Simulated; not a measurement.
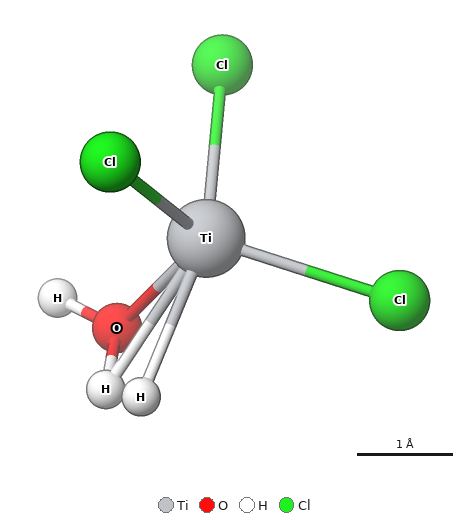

The input geometry (ball-and-stick view, seen at a tilt). Sticks mark near contacts.

## Run report: TiH3Cl3O, molecular dynamics (part 1 of 4)

- system: TiH3Cl3O
- method: RHF/def2-SVP

It belongs to a series of runs on one base structure; here: dynamics from the highest image of the converged band.

### The program's output
```
Engine: dft, aarch64-unknown-linux-gnu
Functional definition: HF
  exchange = exact_x
  correlation = 0
1229 factors; integrals over basis functions are off by at most 1.7e-4 eV
mean field evaluation 1: about -62660.6385 eV, gradient 5.0e1 eV
mean field evaluation 2: about -62660.7594 eV, gradient 5.0e1 eV
mean field evaluation 4: about -62668.2397 eV, gradient 8.4e0 eV
mean field evaluation 8: about -62668.4318 eV, gradient 4.3e-1 eV
mean field -62668.43418209 eV, -2303.0224780013 hartree, gradient 3.4e-5 eV, S^2 0.000000; 0 other end points of the search recorded, 0 dependent functions left out
the calculation of the forces begins
reference -62668.43418209 eV, -2303.0224780013 hartree; 42, 42 occupied and 72, 72 virtual orbitals, 1229 factors
md step     0: t =     0.00 fs  T =   100.0 K  F+E_penalty+E_count = -62668.43418209 eV  E_kin = 0.077556 eV  conserved = -62668.35662609 eV  (43 SCF iters)
these checks for a lower state are left out or cut short: starts, cluster_reference, orbital_swaps, neighbouring_geometries, increment
1229 factors; integrals over basis functions are off by at most 1.7e-4 eV
mean field evaluation 16: about -62668.4301 eV, gradient 9.0e-1 eV
mean field -62668.43244177 eV, -2303.0224140458 hartree, gradient 1.1e-5 eV, S^2 0.000000; 0 other end points of the search recorded, 0 dependent functions left out
the calculation of the forces begins
reference -62668.43244177 eV, -2303.0224140458 hartree; 42, 42 occupied and 72, 72 virtual orbitals, 1229 factors
md step     1: t =     0.50 fs  T =    97.8 K  F+E_penalty+E_count = -62668.43244177 eV  E_kin = 0.075878 eV  conserved = -62668.35656405 eV  (44 SCF iters)
[... from here on the SCF iterations and repeated set-up lines of each step are left out, up to the last step ...]
md step     2: t =     1.00 fs  T =    92.4 K  F+E_penalty+E_count = -62668.42809312 eV  E_kin = 0.071660 eV  conserved = -62668.35643330 eV  (44 SCF iters)
md step     3: t =     1.50 fs  T =    86.2 K  F+E_penalty+E_count = -62668.42313916 eV  E_kin = 0.066839 eV  conserved = -62668.35630048 eV  (45 SCF iters)
md step     4: t =     2.00 fs  T =    81.8 K  F+E_penalty+E_count = -62668.41964604 eV  E_kin = 0.063425 eV  conserved = -62668.35622091 eV  (43 SCF iters)
md step     5: t =     2.50 fs  T =    80.8 K  F+E_penalty+E_count = -62668.41885833 eV  E_kin = 0.062638 eV  conserved = -62668.35621988 eV  (44 SCF iters)
md step     6: t =     3.00 fs  T =    83.2 K  F+E_penalty+E_count = -62668.42079662 eV  E_kin = 0.064512 eV  conserved = -62668.35628451 eV  (43 SCF iters)
md step     7: t =     3.50 fs  T =    87.8 K  F+E_penalty+E_count = -62668.42446899 eV  E_kin = 0.068103 eV  conserved = -62668.35636637 eV  (44 SCF iters)
md step     8: t =     4.00 fs  T =    93.1 K  F+E_penalty+E_count = -62668.42863983 eV  E_kin = 0.072241 eV  conserved = -62668.35639833 eV  (44 SCF iters)
md step     9: t =     4.50 fs  T =    98.7 K  F+E_penalty+E_count = -62668.43288535 eV  E_kin = 0.076561 eV  conserved = -62668.35632466 eV  (44 SCF iters)
md step    10: t =     5.00 fs  T =   106.1 K  F+E_penalty+E_count = -62668.43843930 eV  E_kin = 0.082298 eV  conserved = -62668.35614090 eV  (44 SCF iters)
md step    11: t =     5.50 fs  T =   119.0 K  F+E_penalty+E_count = -62668.44823582 eV  E_kin = 0.092321 eV  conserved = -62668.35591458 eV  (45 SCF iters)
md step    12: t =     6.00 fs  T =   142.0 K  F+E_penalty+E_count = -62668.46587511 eV  E_kin = 0.110116 eV  conserved = -62668.35575916 eV  (43 SCF iters)
md step    13: t =     6.50 fs  T =   178.2 K  F+E_penalty+E_count = -62668.49394210 eV  E_kin = 0.138172 eV  conserved = -62668.35577036 eV  (43 SCF iters)
md step    14: t =     7.00 fs  T =   227.7 K  F+E_penalty+E_count = -62668.53262101 eV  E_kin = 0.176633 eV  conserved = -62668.35598814 eV  (43 SCF iters)
md step    15: t =     7.50 fs  T =   287.3 K  F+E_penalty+E_count = -62668.57920046 eV  E_kin = 0.222785 eV  conserved = -62668.35641567 eV  (43 SCF iters)
md step    16: t =     8.00 fs  T =   349.7 K  F+E_penalty+E_count = -62668.62824092 eV  E_kin = 0.271201 eV  conserved = -62668.35703948 eV  (42 SCF iters)
md step    17: t =     8.50 fs  T =   405.5 K  F+E_penalty+E_count = -62668.67219130 eV  E_kin = 0.314457 eV  conserved = -62668.35773443 eV  (43 SCF iters)
md step    18: t =     9.00 fs  T =   445.8 K  F+E_penalty+E_count = -62668.70378928 eV  E_kin = 0.345724 eV  conserved = -62668.35806513 eV  (43 SCF iters)
md step    19: t =     9.50 fs  T =   471.0 K  F+E_penalty+E_count = -62668.72262261 eV  E_kin = 0.365262 eV  conserved = -62668.35736054 eV  (70 SCF iters)
md step    20: t =    10.00 fs  T =   500.4 K  F+E_penalty+E_count = -62668.74368409 eV  E_kin = 0.388059 eV  conserved = -62668.35562558 eV  (43 SCF iters)
md step    21: t =    10.50 fs  T =   567.8 K  F+E_penalty+E_count = -62668.79482811 eV  E_kin = 0.440352 eV  conserved = -62668.35447649 eV  (43 SCF iters)
md step    22: t =    11.00 fs  T =   692.6 K  F+E_penalty+E_count = -62668.89275855 eV  E_kin = 0.537172 eV  conserved = -62668.35558656 eV  (45 SCF iters)
md step    23: t =    11.50 fs  T =   854.3 K  F+E_penalty+E_count = -62669.02060747 eV  E_kin = 0.662557 eV  conserved = -62668.35805027 eV  (45 SCF iters)
md step    24: t =    12.00 fs  T =  1007.3 K  F+E_penalty+E_count = -62669.14083115 eV  E_kin = 0.781219 eV  conserved = -62668.35961166 eV  (45 SCF iters)
md step    25: t =    12.50 fs  T =  1119.4 K  F+E_penalty+E_count = -62669.22757159 eV  E_kin = 0.868134 eV  conserved = -62668.35943770 eV  (45 SCF iters)
md step    26: t =    13.00 fs  T =  1189.6 K  F+E_penalty+E_count = -62669.28075329 eV  E_kin = 0.922581 eV  conserved = -62668.35817256 eV  (46 SCF iters)
md step    27: t =    13.50 fs  T =  1239.5 K  F+E_penalty+E_count = -62669.31804993 eV  E_kin = 0.961314 eV  conserved = -62668.35673587 eV  (45 SCF iters)
md step    28: t =    14.00 fs  T =  1296.2 K  F+E_penalty+E_count = -62669.36099512 eV  E_kin = 1.005251 eV  conserved = -62668.35574391 eV  (45 SCF iters)
md step    29: t =    14.50 fs  T =  1378.8 K  F+E_penalty+E_count = -62669.42485542 eV  E_kin = 1.069362 eV  conserved = -62668.35549383 eV  (45 SCF iters)
md step    30: t =    15.00 fs  T =  1492.3 K  F+E_penalty+E_count = -62669.51346314 eV  E_kin = 1.157393 eV  conserved = -62668.35607019 eV  (45 SCF iters)
md step    31: t =    15.50 fs  T =  1625.1 K  F+E_penalty+E_count = -62669.61774864 eV  E_kin = 1.260358 eV  conserved = -62668.35739073 eV  (45 SCF iters)
md step    32: t =    16.00 fs  T =  1751.4 K  F+E_penalty+E_count = -62669.71744006 eV  E_kin = 1.358351 eV  conserved = -62668.35908928 eV  (44 SCF iters)
md step    33: t =    16.50 fs  T =  1840.6 K  F+E_penalty+E_count = -62669.78773690 eV  E_kin = 1.427502 eV  conserved = -62668.36023492 eV  (44 SCF iters)
md step    34: t =    17.00 fs  T =  1876.0 K  F+E_penalty+E_count = -62669.81435310 eV  E_kin = 1.454912 eV  conserved = -62668.35944133 eV  (45 SCF iters)
md step    35: t =    17.50 fs  T =  1878.1 K  F+E_penalty+E_count = -62669.81305909 eV  E_kin = 1.456589 eV  conserved = -62668.35646995 eV  (45 SCF iters)
md step    36: t =    18.00 fs  T =  1902.1 K  F+E_penalty+E_count = -62669.82936483 eV  E_kin = 1.475190 eV  conserved = -62668.35417511 eV  (45 SCF iters)
md step    37: t =    18.50 fs  T =  1986.5 K  F+E_penalty+E_count = -62669.89622275 eV  E_kin = 1.540669 eV  conserved = -62668.35555406 eV  (45 SCF iters)
md step    38: t =    19.00 fs  T =  2108.0 K  F+E_penalty+E_count = -62669.99369841 eV  E_kin = 1.634894 eV  conserved = -62668.35880445 eV  (45 SCF iters)
md step    39: t =    19.50 fs  T =  2208.4 K  F+E_penalty+E_count = -62670.07310710 eV  E_kin = 1.712713 eV  conserved = -62668.36039410 eV  (45 SCF iters)
md step    40: t =    20.00 fs  T =  2253.3 K  F+E_penalty+E_count = -62670.10728155 eV  E_kin = 1.747591 eV  conserved = -62668.35969016 eV  (45 SCF iters)
md step    41: t =    20.50 fs  T =  2250.7 K  F+E_penalty+E_count = -62670.10354711 eV  E_kin = 1.745569 eV  conserved = -62668.35797820 eV  (45 SCF iters)
md step    42: t =    21.00 fs  T =  2231.0 K  F+E_penalty+E_count = -62670.08667544 eV  E_kin = 1.730270 eV  conserved = -62668.35640540 eV  (43 SCF iters)
md step    43: t =    21.50 fs  T =  2224.7 K  F+E_penalty+E_count = -62670.08088353 eV  E_kin = 1.725361 eV  conserved = -62668.35552252 eV  (44 SCF iters)
md step    44: t =    22.00 fs  T =  2249.5 K  F+E_penalty+E_count = -62670.10011984 eV  E_kin = 1.744584 eV  conserved = -62668.35553588 eV  (44 SCF iters)
md step    45: t =    22.50 fs  T =  2305.0 K  F+E_penalty+E_count = -62670.14417528 eV  E_kin = 1.787699 eV  conserved = -62668.35647601 eV  (43 SCF iters)
md step    46: t =    23.00 fs  T =  2372.6 K  F+E_penalty+E_count = -62670.19826115 eV  E_kin = 1.840105 eV  conserved = -62668.35815602 eV  (44 SCF iters)
md step    47: t =    23.50 fs  T =  2419.8 K  F+E_penalty+E_count = -62670.23667865 eV  E_kin = 1.876729 eV  conserved = -62668.35994950 eV  (45 SCF iters)
md step    48: t =    24.00 fs  T =  2415.1 K  F+E_penalty+E_count = -62670.23361777 eV  E_kin = 1.873021 eV  conserved = -62668.36059637 eV  (46 SCF iters)
md step    49: t =    24.50 fs  T =  2351.5 K  F+E_penalty+E_count = -62670.18261006 eV  E_kin = 1.823767 eV  conserved = -62668.35884301 eV  (46 SCF iters)
md step    50: t =    25.00 fs  T =  2265.7 K  F+E_penalty+E_count = -62670.11280661 eV  E_kin = 1.757201 eV  conserved = -62668.35560578 eV  (46 SCF iters)
md step    51: t =    25.50 fs  T =  2214.8 K  F+E_penalty+E_count = -62670.07221298 eV  E_kin = 1.717705 eV  conserved = -62668.35450800 eV  (75 SCF iters)
md step    52: t =    26.00 fs  T =  2217.6 K  F+E_penalty+E_count = -62670.07678818 eV  E_kin = 1.719878 eV  conserved = -62668.35691042 eV  (46 SCF iters)
md step    53: t =    26.50 fs  T =  2234.0 K  F+E_penalty+E_count = -62670.09226408 eV  E_kin = 1.732635 eV  conserved = -62668.35962862 eV  (43 SCF iters)
md step    54: t =    27.00 fs  T =  2213.9 K  F+E_penalty+E_count = -62670.07709936 eV  E_kin = 1.716976 eV  conserved = -62668.36012342 eV  (43 SCF iters)
md step    55: t =    27.50 fs  T =  2142.7 K  F+E_penalty+E_count = -62670.02061614 eV  E_kin = 1.661781 eV  conserved = -62668.35883480 eV  (44 SCF iters)
md step    56: t =    28.00 fs  T =  2041.1 K  F+E_penalty+E_count = -62669.94011044 eV  E_kin = 1.583011 eV  conserved = -62668.35709961 eV  (44 SCF iters)
md step    57: t =    28.50 fs  T =  1941.7 K  F+E_penalty+E_count = -62669.86167157 eV  E_kin = 1.505936 eV  conserved = -62668.35573513 eV  (45 SCF iters)
md step    58: t =    29.00 fs  T =  1871.7 K  F+E_penalty+E_count = -62669.80668613 eV  E_kin = 1.451638 eV  conserved = -62668.35504843 eV  (45 SCF iters)
md step    59: t =    29.50 fs  T =  1844.9 K  F+E_penalty+E_count = -62669.78598286 eV  E_kin = 1.430815 eV  conserved = -62668.35516803 eV  (45 SCF iters)
md step    60: t =    30.00 fs  T =  1858.4 K  F+E_penalty+E_count = -62669.79742885 eV  E_kin = 1.441278 eV  conserved = -62668.35615056 eV  (44 SCF iters)
md step    61: t =    30.50 fs  T =  1892.4 K  F+E_penalty+E_count = -62669.82546829 eV  E_kin = 1.467671 eV  conserved = -62668.35779707 eV  (44 SCF iters)
md step    62: t =    31.00 fs  T =  1916.0 K  F+E_penalty+E_count = -62669.84526427 eV  E_kin = 1.485960 eV  conserved = -62668.35930380 eV  (46 SCF iters)
md step    63: t =    31.50 fs  T =  1904.2 K  F+E_penalty+E_count = -62669.83607062 eV  E_kin = 1.476850 eV  conserved = -62668.35922025 eV  (45 SCF iters)
md step    64: t =    32.00 fs  T =  1864.1 K  F+E_penalty+E_count = -62669.80249867 eV  E_kin = 1.445749 eV  conserved = -62668.35675014 eV  (44 SCF iters)
md step    65: t =    32.50 fs  T =  1842.4 K  F+E_penalty+E_count = -62669.78294245 eV  E_kin = 1.428921 eV  conserved = -62668.35402173 eV  (44 SCF iters)
md step    66: t =    33.00 fs  T =  1885.5 K  F+E_penalty+E_count = -62669.81682385 eV  E_kin = 1.462318 eV  conserved = -62668.35450541 eV  (46 SCF iters)
md step    67: t =    33.50 fs  T =  1985.5 K  F+E_penalty+E_count = -62669.89740195 eV  E_kin = 1.539842 eV  conserved = -62668.35756011 eV  (46 SCF iters)
md step    68: t =    34.00 fs  T =  2089.5 K  F+E_penalty+E_count = -62669.98011945 eV  E_kin = 1.620509 eV  conserved = -62668.35961076 eV  (45 SCF iters)
md step    69: t =    34.50 fs  T =  2156.7 K  F+E_penalty+E_count = -62670.03202411 eV  E_kin = 1.672626 eV  conserved = -62668.35939832 eV  (46 SCF iters)
md step    70: t =    35.00 fs  T =  2185.5 K  F+E_penalty+E_count = -62670.05304001 eV  E_kin = 1.695023 eV  conserved = -62668.35801746 eV  (46 SCF iters)
md step    71: t =    35.50 fs  T =  2199.4 K  F+E_penalty+E_count = -62670.06245837 eV  E_kin = 1.705789 eV  conserved = -62668.35666906 eV  (46 SCF iters)
md step    72: t =    36.00 fs  T =  2224.0 K  F+E_penalty+E_count = -62670.08071890 eV  E_kin = 1.724831 eV  conserved = -62668.35588827 eV  (45 SCF iters)
md step    73: t =    36.50 fs  T =  2274.8 K  F+E_penalty+E_count = -62670.12001816 eV  E_kin = 1.764222 eV  conserved = -62668.35579647 eV  (45 SCF iters)
md step    74: t =    37.00 fs  T =  2353.3 K  F+E_penalty+E_count = -62670.18156714 eV  E_kin = 1.825156 eV  conserved = -62668.35641072 eV  (46 SCF iters)
md step    75: t =    37.50 fs  T =  2446.6 K  F+E_penalty+E_count = -62670.25518922 eV  E_kin = 1.897488 eV  conserved = -62668.35770124 eV  (46 SCF iters)
md step    76: t =    38.00 fs  T =  2528.6 K  F+E_penalty+E_count = -62670.32045301 eV  E_kin = 1.961106 eV  conserved = -62668.35934721 eV  (45 SCF iters)
md step    77: t =    38.50 fs  T =  2569.1 K  F+E_penalty+E_count = -62670.35286872 eV  E_kin = 1.992511 eV  conserved = -62668.36035795 eV  (46 SCF iters)
md step    78: t =    39.00 fs  T =  2553.5 K  F+E_penalty+E_count = -62670.33970403 eV  E_kin = 1.980372 eV  conserved = -62668.35933161 eV  (45 SCF iters)
md step    79: t =    39.50 fs  T =  2505.1 K  F+E_penalty+E_count = -62670.29923484 eV  E_kin = 1.942862 eV  conserved = -62668.35637306 eV  (45 SCF iters)
md step    80: t =    40.00 fs  T =  2476.9 K  F+E_penalty+E_count = -62670.27560391 eV  E_kin = 1.920980 eV  conserved = -62668.35462364 eV  (46 SCF iters)
md step    81: t =    40.50 fs  T =  2498.0 K  F+E_penalty+E_count = -62670.29374447 eV  E_kin = 1.937344 eV  conserved = -62668.35640095 eV  (46 SCF iters)
md step    82: t =    41.00 fs  T =  2539.1 K  F+E_penalty+E_count = -62670.32851083 eV  E_kin = 1.969255 eV  conserved = -62668.35925620 eV  (45 SCF iters)
md step    83: t =    41.50 fs  T =  2549.3 K  F+E_penalty+E_count = -62670.33728075 eV  E_kin = 1.977149 eV  conserved = -62668.36013150 eV  (46 SCF iters)
md step    84: t =    42.00 fs  T =  2507.9 K  F+E_penalty+E_count = -62670.30403344 eV  E_kin = 1.945027 eV  conserved = -62668.35900631 eV  (46 SCF iters)
md step    85: t =    42.50 fs  T =  2431.7 K  F+E_penalty+E_count = -62670.24321139 eV  E_kin = 1.885926 eV  conserved = -62668.35728555 eV  (76 SCF iters)
md step    86: t =    43.00 fs  T =  2352.2 K  F+E_penalty+E_count = -62670.18023380 eV  E_kin = 1.824266 eV  conserved = -62668.35596829 eV  (45 SCF iters)
md step    87: t =    43.50 fs  T =  2295.3 K  F+E_penalty+E_count = -62670.13553101 eV  E_kin = 1.780129 eV  conserved = -62668.35540208 eV  (47 SCF iters)
md step    88: t =    44.00 fs  T =  2272.5 K  F+E_penalty+E_count = -62670.11804522 eV  E_kin = 1.762433 eV  conserved = -62668.35561252 eV  (47 SCF iters)
md step    89: t =    44.50 fs  T =  2279.3 K  F+E_penalty+E_count = -62670.12424399 eV  E_kin = 1.767711 eV  conserved = -62668.35653257 eV  (44 SCF iters)
md step    90: t =    45.00 fs  T =  2296.9 K  F+E_penalty+E_count = -62670.13932913 eV  E_kin = 1.781349 eV  conserved = -62668.35798026 eV  (45 SCF iters)
md step    91: t =    45.50 fs  T =  2297.1 K  F+E_penalty+E_count = -62670.14095718 eV  E_kin = 1.781572 eV  conserved = -62668.35938548 eV  (43 SCF iters)
md step    92: t =    46.00 fs  T =  2256.0 K  F+E_penalty+E_count = -62670.10919993 eV  E_kin = 1.749644 eV  conserved = -62668.35955550 eV  (43 SCF iters)
md step    93: t =    46.50 fs  T =  2175.4 K  F+E_penalty+E_count = -62670.04459128 eV  E_kin = 1.687114 eV  conserved = -62668.35747684 eV  (43 SCF iters)
md step    94: t =    47.00 fs  T =  2096.2 K  F+E_penalty+E_count = -62669.98030495 eV  E_kin = 1.625749 eV  conserved = -62668.35455579 eV  (45 SCF iters)
md step    95: t =    47.50 fs  T =  2068.9 K  F+E_penalty+E_count = -62669.95887724 eV  E_kin = 1.604538 eV  conserved = -62668.35433961 eV  (45 SCF iters)
md step    96: t =    48.00 fs  T =  2096.8 K  F+E_penalty+E_count = -62669.98339056 eV  E_kin = 1.626201 eV  conserved = -62668.35718938 eV  (45 SCF iters)
md step    97: t =    48.50 fs  T =  2131.7 K  F+E_penalty+E_count = -62670.01282443 eV  E_kin = 1.653257 eV  conserved = -62668.35956765 eV  (43 SCF iters)
md step    98: t =    49.00 fs  T =  2128.4 K  F+E_penalty+E_count = -62670.01026293 eV  E_kin = 1.650736 eV  conserved = -62668.35952692 eV  (43 SCF iters)
md step    99: t =    49.50 fs  T =  2082.8 K  F+E_penalty+E_count = -62669.97326600 eV  E_kin = 1.615316 eV  conserved = -62668.35794956 eV  (43 SCF iters)
md step   100: t =    50.00 fs  T =  2021.5 K  F+E_penalty+E_count = -62669.92402550 eV  E_kin = 1.567782 eV  conserved = -62668.35624345 eV  (44 SCF iters)
md step   101: t =    50.50 fs  T =  1977.1 K  F+E_penalty+E_count = -62669.88851360 eV  E_kin = 1.533341 eV  conserved = -62668.35517224 eV  (44 SCF iters)
md step   102: t =    51.00 fs  T =  1971.1 K  F+E_penalty+E_count = -62669.88364545 eV  E_kin = 1.528690 eV  conserved = -62668.35495591 eV  (44 SCF iters)
md step   103: t =    51.50 fs  T =  2008.0 K  F+E_penalty+E_count = -62669.91288425 eV  E_kin = 1.557302 eV  conserved = -62668.35558261 eV  (44 SCF iters)
md step   104: t =    52.00 fs  T =  2074.9 K  F+E_penalty+E_count = -62669.96614714 eV  E_kin = 1.609222 eV  conserved = -62668.35692525 eV  (44 SCF iters)
md step   105: t =    52.50 fs  T =  2145.1 K  F+E_penalty+E_count = -62670.02227363 eV  E_kin = 1.663661 eV  conserved = -62668.35861278 eV  (44 SCF iters)
md step   106: t =    53.00 fs  T =  2187.0 K  F+E_penalty+E_count = -62670.05587123 eV  E_kin = 1.696127 eV  conserved = -62668.35974418 eV  (43 SCF iters)
md step   107: t =    53.50 fs  T =  2183.0 K  F+E_penalty+E_count = -62670.05201659 eV  E_kin = 1.693036 eV  conserved = -62668.35898090 eV  (43 SCF iters)
md step   108: t =    54.00 fs  T =  2152.2 K  F+E_penalty+E_count = -62670.02526058 eV  E_kin = 1.669184 eV  conserved = -62668.35607704 eV  (44 SCF iters)
md step   109: t =    54.50 fs  T =  2147.9 K  F+E_penalty+E_count = -62670.01963987 eV  E_kin = 1.665838 eV  conserved = -62668.35380189 eV  (44 SCF iters)
md step   110: t =    55.00 fs  T =  2208.1 K  F+E_penalty+E_count = -62670.06767357 eV  E_kin = 1.712515 eV  conserved = -62668.35515852 eV  (45 SCF iters)
md step   111: t =    55.50 fs  T =  2310.1 K  F+E_penalty+E_count = -62670.15004405 eV  E_kin = 1.791619 eV  conserved = -62668.35842530 eV  (44 SCF iters)
md step   112: t =    56.00 fs  T =  2396.4 K  F+E_penalty+E_count = -62670.21857824 eV  E_kin = 1.858549 eV  conserved = -62668.36002959 eV  (43 SCF iters)
md step   113: t =    56.50 fs  T =  2433.6 K  F+E_penalty+E_count = -62670.24666697 eV  E_kin = 1.887381 eV  conserved = -62668.35928636 eV  (43 SCF iters)
```

Cost: the run behind this (8 atoms in its input) took 8.1 min on 2 threads of Arm Neoverse V1, with a peak memory of 0.28 GiB. The command was `dft run input.yaml --threads 2 --pin off --max-ram 3072MiB --backend cpu --events-out ev --progress --plain --runs-dir out`. The host was shared with other jobs. The program was a development build.
